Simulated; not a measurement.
```xyz
7

C     0.2464   -1.0639    0.2943
F     0.1375   -2.4590   -0.1770
O    -0.6683   -0.3661   -0.3718
Zn   -1.5067   -1.5753   -1.4719
H     0.0792   -1.1393    1.3889
H     1.3000   -0.7913    0.0768
H    -2.3665   -2.3148   -2.4673
```

Geometry: r2SCAN-D4/def2-SVP.

Level of theory: isolated molecule in a Gaussian basis; Kohn-Sham density functional theory, functional PBE0.

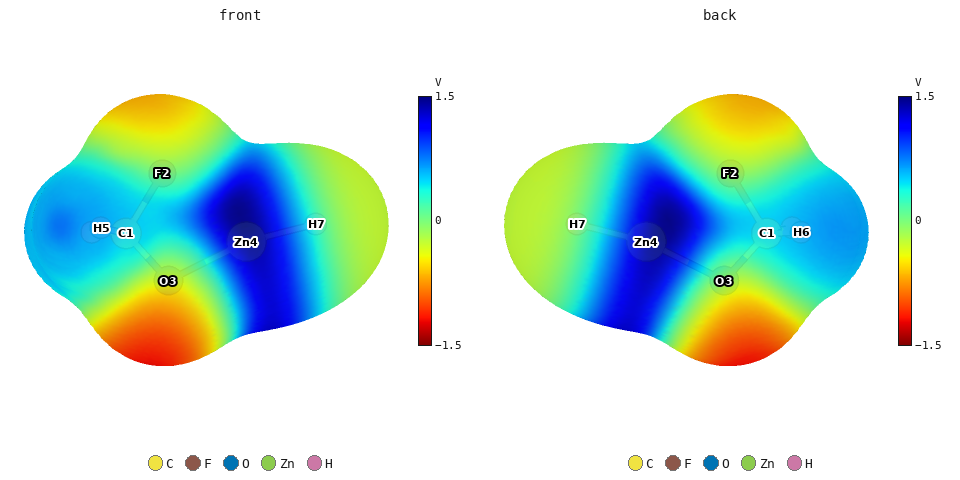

CH3FOZn (SMILES FC[O][ZnH]). The molecular electrostatic potential painted on the density surface at 0.001 e/bohr³, seen from the front and from behind; red is negative and blue positive.

Which sites attract a positive test charge, and which a negative one?

A positive charge is drawn to the negative regions and a negative charge to the positive ones. The most negative region (about −1.2 V, or −28 kcal/mol for a unit charge) lies over O3, the most positive (about +1.5 V, or +35 kcal/mol for a unit charge) over Zn4. O3 is a likely acceptor of a hydrogen bond.

How polar is the molecule by this calculation?

Its dipole moment is 0.39 D.

The run behind this (7 atoms in its input) took 6 s of wall time on 2 threads of Arm Neoverse V2. Launch command: `dft run input.yaml --threads 2 --pin off --max-ram 4350MiB --events-out events.jsonl --progress --plain --runs-dir runs`. The host was shared, so the time is rough. The program was a development build.
